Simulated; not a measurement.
GeH4O2 (SMILES O[O][GeH3])

```
atom    x (Å)    y (Å)    z (Å)
  Ge  -0.5632  -0.0760  -0.3727
   O   1.1806  -0.1546   1.5621
   O  -0.2667  -0.1920   1.4203
   H   1.3264  -0.9849   2.0440
   H   0.0757   1.2192  -0.9018
   H   0.0396  -1.3206  -1.0534
   H  -2.0998  -0.0510  -0.4568
```

Geometry: B3LYP-D3(BJ)/def2-SVP.

These are results of an electronic-structure code, isolated molecule in a Gaussian basis; Kohn-Sham density functional theory, functional PBE0, not measurements.

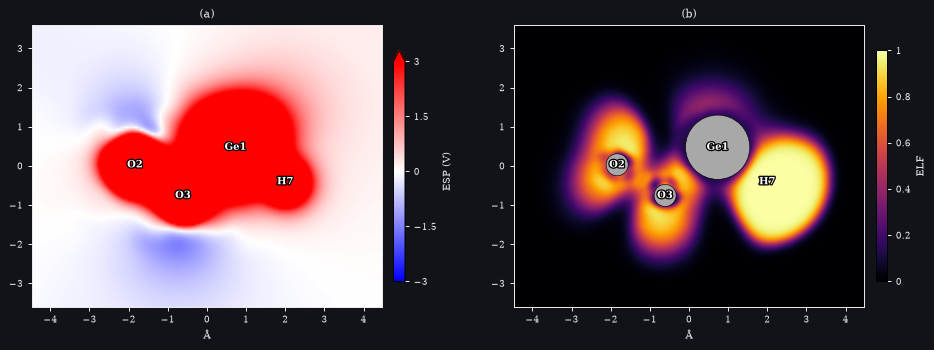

Figure 1. (a) electrostatic potential; (b) electron localisation function on the plane of atoms Ge1, O3 and O2. Grey discs cover the atomic cores in the ELF map.

> What does the map show?

The section cuts through Ge, O and H sites. O–O (1.45 Å): the ELF peaks at about 0.75 between the atoms. Ge–O (1.82 Å): the ELF peaks at about 0.85 in the valence shell of O, 0.6 Å from its nucleus, and is about 0.40 at the midpoint. Ge–H (1.54 Å): the ELF climbs to about 1 towards the hydrogen. The ELF also peaks beside O3 and O2, away from the bonds: lone-pair regions. In this plane, outside the dense part of the molecule, the potential is most negative (−1.5 V) near O3.

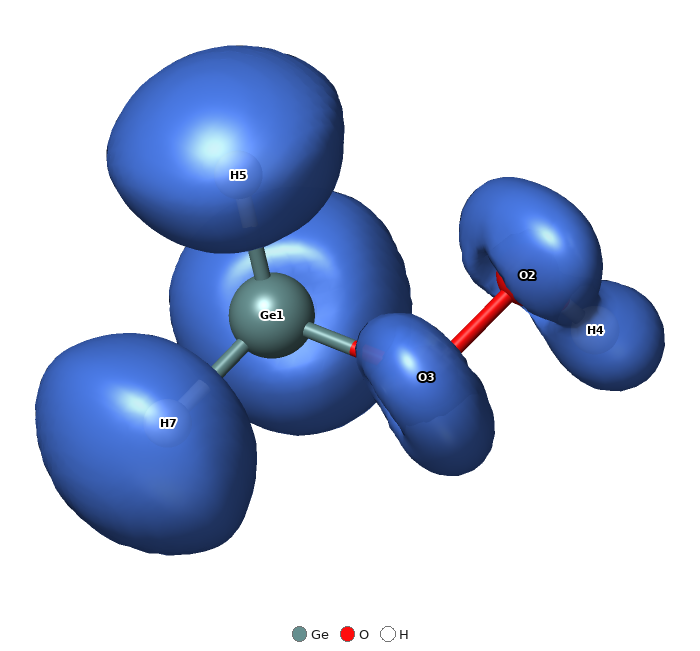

Figure 2. Isosurface of the electron localisation function at 0.8 (blue), seen at a tilt. Only the valence region is drawn (cores and ρ < 0.01 e/Å³ removed).

> Where are the electrons localised?

The ELF exceeds this value in three regions around hydrogen nuclei, one region wrapped around O (its valence shell) and one joined region spread over several atoms (H, O), in which their bonds and any lone pairs are merged.

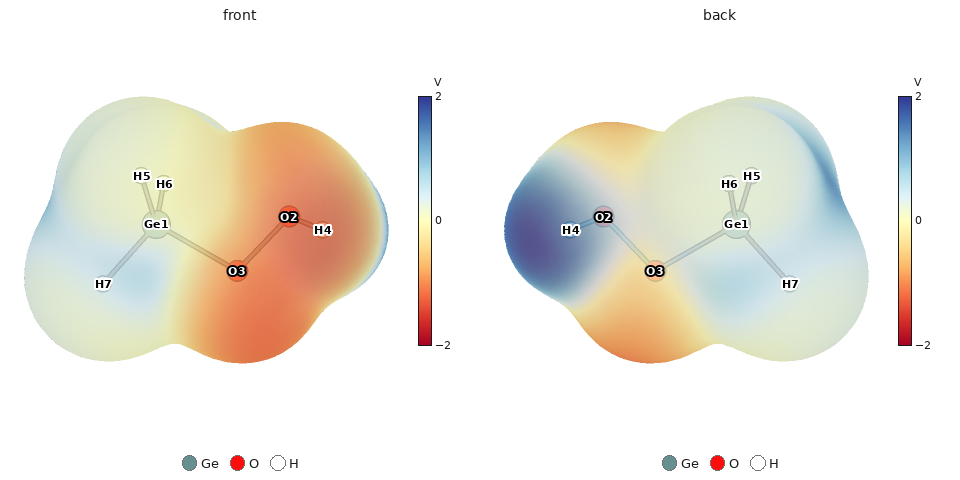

Figure 3. The electrostatic potential painted on the density surface at 0.001 e/bohr³, seen from the front and from behind; red is negative and blue positive.

> Describe the electrostatic potential map.

The most negative region (about −1.2 V) lies over O2 and O3, the most positive (about +1.9 V) over H4.

> What dipole moment does the calculation give?

Its dipole moment is 1.59 D.

The run behind this (7 atoms in its input) took 13 s of wall time on one thread of Intel Xeon at 2.5 GHz (Skylake/Cascade Lake). Launch command: `dft run input.yaml --threads 1 --pin off --max-ram 2610MiB --events-out events.jsonl --progress --plain --runs-dir runs`. The host was shared with other jobs. The program was a development build.
